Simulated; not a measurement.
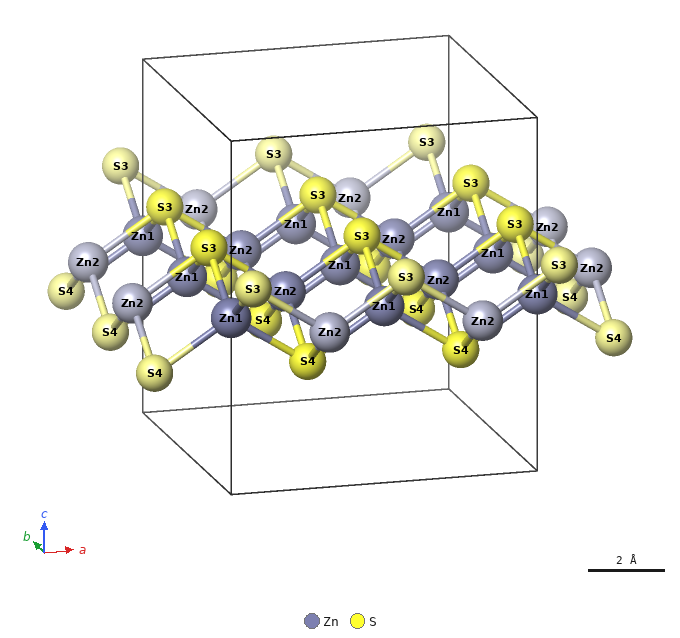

Figure 1. The starting structure (ball-and-stick view of the 2 × 2 repeat of the cell, with the vacuum cut short, seen slightly off an axis; neighbours outside the cell are drawn fainter; atoms are numbered from 1 in the order of the input). An atom can appear more than once, as a periodic image. Near neighbours in the periodic cell (some may lie outside the picture): Zn has 4 S at 2.51 Å; S has 4 Zn at 2.51 Å.

Geometry relaxation, with input and output: ZnS (part 1 of 2)

- system: ZnS (slab, 4 atoms in the cell)
- method: DFT, PBE, dispersion d3bj, paw_fr, spin-orbit coupling

Figures and captions count atoms from 1; the log counts them from 0 in places.

## Output
```
Warning: output.stress: scf.convergence.dr2_threshold = 1e-7 eV (the SCF's general default) is looser than the 4e-10 eV advised for a printed stress (1e-10 eV for each atom of the cell: 4). What an SCF threshold leaves in a stress goes as its square root, and in the free energy as the threshold itself, and one threshold admits the most on a small cell: of the crystals measured, under no hybrid functional and no lock of the moments, on runs that ended without the residual-converged pass, on stresses that held no estimate of that error, the worst erred by over 100 MPa in a component at 1e-7 eV an atom and by under 5 at 1e-10. Every solve of this run answers to scf.convergence.dr2_threshold, and the tensor of one is reported: a single SCF on the reported geometry and on this run's grids (its basis.xc_grid and basis.ecutrho_ratio typed), with scf.convergence.dr2_threshold at 4e-10 eV or tighter, prints it and tightens no other solve. Else set scf.convergence.dr2_threshold to 4e-10 eV or tighter. The threshold is an SCF's pass mark: one that does not reach it within its budget of iterations ends unconverged, or closes short of it on a stop that the run arms, and scf.convergence.dr2_threshold's page says what that costs each kind of run
The last accepted step is kept in [file] (removed where the run ends without a failure and the disk answers)
Engine: dft, aarch64-unknown-linux-gnu
Pseudopotentials: kind: paw_fr
Pseudopotential: Zn, paw_fr, valence charge 12, recommended cutoff 420 eV (normal), Zn.paw#standard-fr
Pseudopotential: S, paw_fr, valence charge 6, recommended cutoff 420 eV (normal), S.paw#standard-fr
Functional definition: PBE
  parameter kappa = 0.804
  parameter beta = 0.06672455060314922
  exchange = pbe_x(kappa = kappa, mu = beta*pi^2/3)
  correlation = pbe_c(beta = beta)
non-collinear run that drives no moment, with spin-orbit: no starting moment large enough to seed its density (crystal.atoms[].spin), no starting occupations that ask for one, no magnetisation constraint and no magnetic field, so the semilocal B_xc is pinned to zero
Crystal: 4 atoms, lattice volume = 534.684 Å³
Basis set: ecut = 420 eV, 10337 PW (Γ), exchange–correlation on 60×60×432 points (8 copies of the dense FFT grid, shifted against one another)
Bands: 44, of which v1, the nominal top of the filled ones, is band 36 counted from 1 (35 counted from 0)
Symmetry: 16 space group operations + 16 with time reversal
Magnetic group: BNS 129.412 (UNI 1072), of the structure as read, at distance tolerance 8.1e-5 Å
k-points: 10 of 36
Projection manifold: j_resolved (fully-relativistic pseudo-atomic orbitals)
Non-local potential: Zn, projectors of the file, l = 0: 2, l = 1: 4, l = 2: 6, l = 3: 2
Non-local potential: S, projectors of the file, l = 0: 2, l = 1: 4, l = 2: 4
PAW form: soft (Blöchl's): semilocal exchange-correlation on the pseudo side does not see the compensation charge
PAW one-centre angular grid: Zn, 590 points (default); XC on 64 Gauss nodes
PAW one-centre angular grid: S, 110 points (default); XC on 64 Gauss nodes
Initial density: superposition of atomic densities (neutral atoms: chi_scale 0, normalization atom)
Initial wavefunctions: pseudopotential atomic-orbital guess
Functional: x = pbe(κ = 0.804, μ = 0.2195149727645171), c = pbe(β = 0.06672455060314922)
SCF iter   1: F=—  HF=-8446.141665 eV  |F-HF|=—  |Δ(HF+E_count)|=         —  Δρ=1.73e-2  dr2=3.67e0  dr2_m=0.00e0 (ungated)  ethr=3.10e-3  |M|=0.00e0 ∫|m|=0.00e0 μB  |m|>n=0.0e0 m-floor=0.0e0 τ_xc=0.0e0  β_m=0.30  ⟨swp⟩=21.1  Hψ=1819  notcnv=0
preconditioner: auto → Resta (q_TF=auto, 1.740 Å⁻¹)  ε∞=2.1  [insulator: Δε(μ)=3.070 eV  Ē_g=9.115 eV  σ=0.020 eV  W_gap=1.00  n_scr=52 (ndim 8)  ℏωp=9.6 eV  f_vac=0.793  D(μ)=0.00/eV (n_scr^D=0)  ε∞_Penn≈2.1  vacuum switching on, ρ_ref=6.0e-3 e/Å³]
spin=Noncollinear: Resta preconditioning applied to the charge; magnetization (m_x, m_y, m_z) channels mix plain (no charge-response kernel on spin).
SCF iter   2: F=—  HF=-8445.240971 eV  |F-HF|=—  |Δ(HF+E_count)|=   9.01e-1  Δρ=9.80e-3  dr2=5.99e-1  dr2_m=0.00e0 (ungated)  ethr=3.10e-3  |M|=0.00e0 ∫|m|=0.00e0 μB  |m|>n=0.0e0 m-floor=0.0e0 τ_xc=0.0e0  β_m=0.38  ⟨swp⟩=3.2  Hψ=483  notcnv=0  defer=28
SCF iter   3: F=—  HF=-8445.092391 eV  |F-HF|=—  |Δ(HF+E_count)|=   1.49e-1  Δρ=4.42e-3  dr2=8.63e-2  dr2_m=0.00e0 (ungated)  ethr=1.66e-3  |M|=0.00e0 ∫|m|=0.00e0 μB  |m|>n=0.0e0 m-floor=0.0e0 τ_xc=0.0e0  β_m=0.46  ⟨swp⟩=2.5  Hψ=421  notcnv=0  defer=28
SCF iter   4: F=—  HF=-8445.085047 eV  |F-HF|=—  |Δ(HF+E_count)|=   7.34e-3  Δρ=2.19e-3  dr2=1.29e-2  dr2_m=0.00e0 (ungated)  ethr=2.40e-4  |M|=0.00e0 ∫|m|=0.00e0 μB  |m|>n=0.0e0 m-floor=0.0e0 τ_xc=0.0e0  β_m=0.55  ⟨swp⟩=3.2  Hψ=483  notcnv=0  defer=28
SCF iter   5: F=—  HF=-8445.086328 eV  |F-HF|=—  |Δ(HF+E_count)|=   1.28e-3  Δρ=3.44e-4  dr2=4.42e-4  dr2_m=0.00e0 (ungated)  ethr=3.59e-5  |M|=0.00e0 ∫|m|=0.00e0 μB  |m|>n=0.0e0 m-floor=0.0e0 τ_xc=0.0e0  β_m=0.65  ⟨swp⟩=3.0  Hψ=475  notcnv=0  defer=28
SCF iter   6: F=—  HF=-8445.086439 eV  |F-HF|=—  |Δ(HF+E_count)|=   1.11e-4  Δρ=6.66e-5  dr2=2.68e-5  dr2_m=0.00e0 (ungated)  ethr=1.23e-6  |M|=0.00e0 ∫|m|=0.00e0 μB  |m|>n=0.0e0 m-floor=0.0e0 τ_xc=0.0e0  β_m=0.72  ⟨swp⟩=2.2  Hψ=406  notcnv=0  defer=28
SCF iter   7: F=—  HF=-8445.086453 eV  |F-HF|=—  |Δ(HF+E_count)|=   1.39e-5  Δρ=3.01e-5  dr2=3.34e-6  dr2_m=0.00e0 (ungated)  ethr=7.44e-8  |M|=0.00e0 ∫|m|=0.00e0 μB  |m|>n=0.0e0 m-floor=0.0e0 τ_xc=0.0e0  β_m=0.86  ⟨swp⟩=3.1  Hψ=465  notcnv=0  defer=28
SCF iter   8: F=-8445.086454 eV  HF=-8445.086455 eV  |F-HF|=9.17e-7  |Δ(HF+E_count)|=   2.03e-6  Δρ=1.51e-5  dr2=1.16e-6  dr2_m=0.00e0 (ungated)  ethr=6.94e-9  |M|=0.00e0 ∫|m|=0.00e0 μB  |m|>n=0.0e0 m-floor=0.0e0 τ_xc=0.0e0  ⟨swp⟩=17.4  Hψ=1416  notcnv=0
SCF 1 converged in 8 iterations: F = -8445.086454 eV  dr2 = 1.16e-6
  greatest PAW one-centre occupation: 0.985 electrons in one spin orbital (limit 2), on the Zn atom at site 0 (counted from 0), in its partial waves of l = 2
relax step   1: F+E_penalty+E_count = -8445.08645384 eV  Δ(F+E_penalty+E_count) = +0.000e0 eV  max|allowed force component| = 1.011e0 eV/Å  Δτ_max = 0.0000 Å  (8 SCF iters, dr2 threshold 2.50e-6 eV, accepted)
Projection manifold: j_resolved (fully-relativistic pseudo-atomic orbitals)
Initial density: handed on by an earlier stage of this run
Initial wavefunctions: those handed on with the density
iter 1 solved again at ethr=7.02e-5 eV; its pass at ethr=3.10e-3 eV (dr2=2.53e-2 eV) is discarded
SCF iter   1: F=—  HF=-8445.243813 eV  |F-HF|=—  |Δ(HF+E_count)|=         —  Δρ=1.89e-3  dr2=2.62e-2  dr2_m=0.00e0 (ungated)  ethr=7.02e-5  |M|=0.00e0 ∫|m|=0.00e0 μB  |m|>n=0.0e0 m-floor=0.0e0 τ_xc=0.0e0  β_m=0.30  ⟨swp⟩=2.9  Hψ=1025  notcnv=0  defer=28
preconditioner: auto → Resta (q_TF=auto, 1.740 Å⁻¹)  ε∞=1.9  [insulator: Δε(μ)=1.984 eV  Ē_g=10.064 eV  σ=0.020 eV  W_gap=1.00  n_scr=52 (ndim 8)  ℏωp=9.6 eV  f_vac=0.806  D(μ)=0.00/eV (n_scr^D=0)  ε∞_Penn≈1.9  vacuum switching on, ρ_ref=7.3e-3 e/Å³]
spin=Noncollinear: Resta preconditioning applied to the charge; magnetization (m_x, m_y, m_z) channels mix plain (no charge-response kernel on spin).
SCF iter   2: F=—  HF=-8445.238074 eV  |F-HF|=—  |Δ(HF+E_count)|=   5.74e-3  Δρ=1.27e-3  dr2=1.05e-2  dr2_m=0.00e0 (ungated)  ethr=7.02e-5  |M|=0.00e0 ∫|m|=0.00e0 μB  |m|>n=0.0e0 m-floor=0.0e0 τ_xc=0.0e0  β_m=0.56  ⟨swp⟩=2.6  Hψ=292  notcnv=0  defer=28
SCF iter   3: F=—  HF=-8445.235631 eV  |F-HF|=—  |Δ(HF+E_count)|=   2.44e-3  Δρ=2.56e-4  dr2=4.13e-4  dr2_m=0.00e0 (ungated)  ethr=2.93e-5  |M|=0.00e0 ∫|m|=0.00e0 μB  |m|>n=0.0e0 m-floor=0.0e0 τ_xc=0.0e0  β_m=0.78  ⟨swp⟩=3.1  Hψ=437  notcnv=0  defer=28
SCF iter   4: F=—  HF=-8445.235641 eV  |F-HF|=—  |Δ(HF+E_count)|=   9.93e-6  Δρ=1.36e-4  dr2=2.71e-4  dr2_m=0.00e0 (ungated)  ethr=1.15e-6  |M|=0.00e0 ∫|m|=0.00e0 μB  |m|>n=0.0e0 m-floor=0.0e0 τ_xc=0.0e0  β_m=0.70  ⟨swp⟩=2.8  Hψ=465  notcnv=0  defer=28
SCF iter   5: F=-8445.235533 eV  HF=-8445.235569 eV  |F-HF|=3.61e-5  |Δ(HF+E_count)|=   7.20e-5  Δρ=6.74e-5  dr2=4.42e-5  dr2_m=0.00e0 (ungated)  ethr=1.77e-7  |M|=0.00e0 ∫|m|=0.00e0 μB  |m|>n=0.0e0 m-floor=0.0e0 τ_xc=0.0e0  ⟨swp⟩=17.3  Hψ=1478  notcnv=0
SCF 2 converged in 5 iterations: F = -8445.235533 eV  dr2 = 4.42e-5
  greatest PAW one-centre occupation: 0.985 electrons in one spin orbital (limit 2), on the Zn atom at site 1 (counted from 0), in its partial waves of l = 2
relax step   2: F+E_penalty+E_count = -8445.23553326 eV  Δ(F+E_penalty+E_count) = -1.491e-1 eV  max|allowed force component| = 1.977e-1 eV/Å  Δτ_max = 0.1232 Å  (5 SCF iters, dr2 threshold 6.39e-5 eV, accepted)
Projection manifold: j_resolved (fully-relativistic pseudo-atomic orbitals)
SCF iter   1: F=—  HF=-8445.241854 eV  |F-HF|=—  |Δ(HF+E_count)|=         —  Δρ=4.82e-4  dr2=1.82e-3  dr2_m=0.00e0 (ungated)  ethr=3.56e-5  |M|=0.00e0 ∫|m|=0.00e0 μB  |m|>n=0.0e0 m-floor=0.0e0 τ_xc=0.0e0  β_m=0.30  ⟨swp⟩=4.1  Hψ=565  notcnv=0  defer=28
preconditioner: auto → Resta (q_TF=auto, 1.740 Å⁻¹)  ε∞=1.9  [insulator: Δε(μ)=1.885 eV  Ē_g=10.114 eV  σ=0.020 eV  W_gap=1.00  n_scr=52 (ndim 8)  ℏωp=9.6 eV  f_vac=0.807  D(μ)=0.00/eV (n_scr^D=0)  ε∞_Penn≈1.9  vacuum switching on, ρ_ref=7.4e-3 e/Å³]
spin=Noncollinear: Resta preconditioning applied to the charge; magnetization (m_x, m_y, m_z) channels mix plain (no charge-response kernel on spin).
SCF iter   2: F=—  HF=-8445.241381 eV  |F-HF|=—  |Δ(HF+E_count)|=   4.73e-4  Δρ=3.09e-4  dr2=6.68e-4  dr2_m=0.00e0 (ungated)  ethr=5.06e-6  |M|=0.00e0 ∫|m|=0.00e0 μB  |m|>n=0.0e0 m-floor=0.0e0 τ_xc=0.0e0  β_m=0.52  ⟨swp⟩=2.2  Hψ=438  notcnv=0  defer=28
SCF iter   3: F=—  HF=-8445.241220 eV  |F-HF|=—  |Δ(HF+E_count)|=   1.61e-4  Δρ=7.87e-5  dr2=3.00e-5  dr2_m=0.00e0 (ungated)  ethr=1.86e-6  |M|=0.00e0 ∫|m|=0.00e0 μB  |m|>n=0.0e0 m-floor=0.0e0 τ_xc=0.0e0  β_m=0.58  ⟨swp⟩=2.0  Hψ=402  notcnv=0  defer=28
SCF iter   4: F=—  HF=-8445.241215 eV  |F-HF|=—  |Δ(HF+E_count)|=   4.72e-6  Δρ=3.62e-5  dr2=6.09e-6  dr2_m=0.00e0 (ungated)  ethr=8.32e-8  |M|=0.00e0 ∫|m|=0.00e0 μB  |m|>n=0.0e0 m-floor=0.0e0 τ_xc=0.0e0  β_m=0.55  ⟨swp⟩=3.3  Hψ=533  notcnv=0  defer=28
SCF iter   5: F=-8445.241214 eV  HF=-8445.241214 eV  |F-HF|=6.04e-7  |Δ(HF+E_count)|=   5.56e-7  Δρ=1.16e-5  dr2=1.06e-6  dr2_m=0.00e0 (ungated)  ethr=6.79e-9  |M|=0.00e0 ∫|m|=0.00e0 μB  |m|>n=0.0e0 m-floor=0.0e0 τ_xc=0.0e0  ⟨swp⟩=17.0  Hψ=1380  notcnv=0
SCF 3 converged in 5 iterations: F = -8445.241214 eV  dr2 = 1.06e-6
relax step   3: F+E_penalty+E_count = -8445.24121382 eV  Δ(F+E_penalty+E_count) = -5.681e-3 eV  max|allowed force component| = 1.308e-2 eV/Å  Δτ_max = 0.0273 Å  (5 SCF iters, dr2 threshold 2.44e-6 eV, accepted)
Projection manifold: j_resolved (fully-relativistic pseudo-atomic orbitals)
SCF iter   1: F=—  HF=-8445.241243 eV  |F-HF|=—  |Δ(HF+E_count)|=         —  Δρ=3.77e-5  dr2=1.19e-5  dr2_m=0.00e0 (ungated)  ethr=2.45e-7  |M|=0.00e0 ∫|m|=0.00e0 μB  |m|>n=0.0e0 m-floor=0.0e0 τ_xc=0.0e0  β_m=0.30  ⟨swp⟩=2.0  Hψ=506  notcnv=0  defer=28
preconditioner: auto → Resta (q_TF=auto, 1.740 Å⁻¹)  ε∞=1.9  [insulator: Δε(μ)=1.873 eV  Ē_g=10.115 eV  σ=0.020 eV  W_gap=1.00  n_scr=52 (ndim 8)  ℏωp=9.6 eV  f_vac=0.807  D(μ)=0.00/eV (n_scr^D=0)  ε∞_Penn≈1.9  vacuum switching on, ρ_ref=7.4e-3 e/Å³]
spin=Noncollinear: Resta preconditioning applied to the charge; magnetization (m_x, m_y, m_z) channels mix plain (no charge-response kernel on spin).
SCF iter   2: F=—  HF=-8445.241240 eV  |F-HF|=—  |Δ(HF+E_count)|=   2.87e-6  Δρ=2.32e-5  dr2=4.03e-6  dr2_m=0.00e0 (ungated)  ethr=3.29e-8  |M|=0.00e0 ∫|m|=0.00e0 μB  |m|>n=0.0e0 m-floor=0.0e0 τ_xc=0.0e0  β_m=0.50  ⟨swp⟩=2.5  Hψ=459  notcnv=0  defer=28
SCF iter   3: F=—  HF=-8445.241239 eV  |F-HF|=—  |Δ(HF+E_count)|=   6.89e-7  Δρ=7.15e-6  dr2=2.01e-7  dr2_m=0.00e0 (ungated)  ethr=1.12e-8  |M|=0.00e0 ∫|m|=0.00e0 μB  |m|>n=0.0e0 m-floor=0.0e0 τ_xc=0.0e0  β_m=0.54  ⟨swp⟩=2.0  Hψ=385  notcnv=0  defer=28
SCF iter   4: F=-8445.241239 eV  HF=-8445.241239 eV  |F-HF|=2.32e-9  |Δ(HF+E_count)|=   4.73e-9  Δρ=3.27e-6  dr2=4.29e-8  dr2_m=0.00e0 (ungated)  ethr=2.78e-10  |M|=0.00e0 ∫|m|=0.00e0 μB  |m|>n=0.0e0 m-floor=0.0e0 τ_xc=0.0e0  ⟨swp⟩=11.8  Hψ=1275  notcnv=0
SCF 4 converged in 4 iterations: F = -8445.241239 eV  dr2 = 4.29e-8
relax step   4: F+E_penalty+E_count = -8445.24123894 eV  Δ(F+E_penalty+E_count) = -2.513e-5 eV  max|allowed force component| = 1.884e-4 eV/Å  Δτ_max = 0.0019 Å  (4 SCF iters, accepted)
```

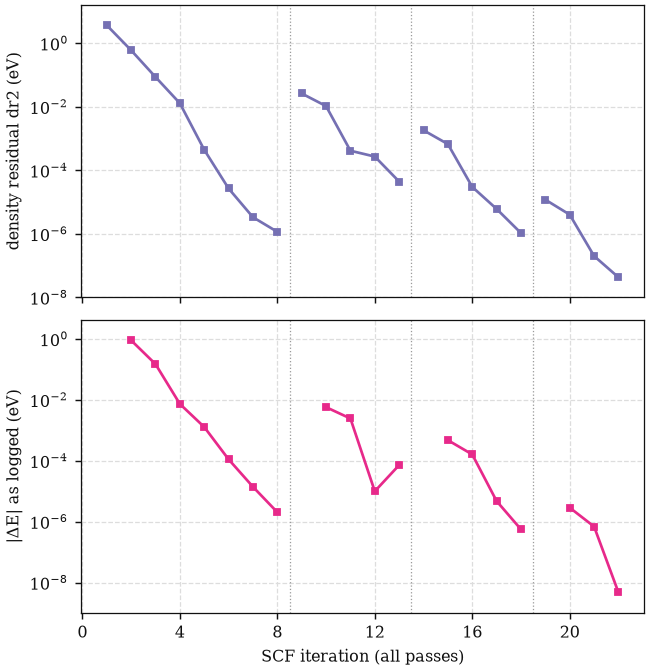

Figure 2. Convergence of the self-consistent field: density residual dr2 and size of the energy change against the SCF iteration. The dotted lines part the SCF passes of the relaxation: geometry steps, rejected trials and re-solves on a re-selected basis. The passes take 8, 5, 5 and 4 iterations.

The run behind this (4 atoms in its input) took 1.9 min (wall time) on 2 threads of Arm Neoverse V2, with a peak memory of 1.3 GiB. Launch command: `dft run input.yaml --threads 2 --pin off --max-ram 5120MiB --backend cpu --events-out ev --progress --plain --runs-dir out`. The host was shared, and the program was a development build.
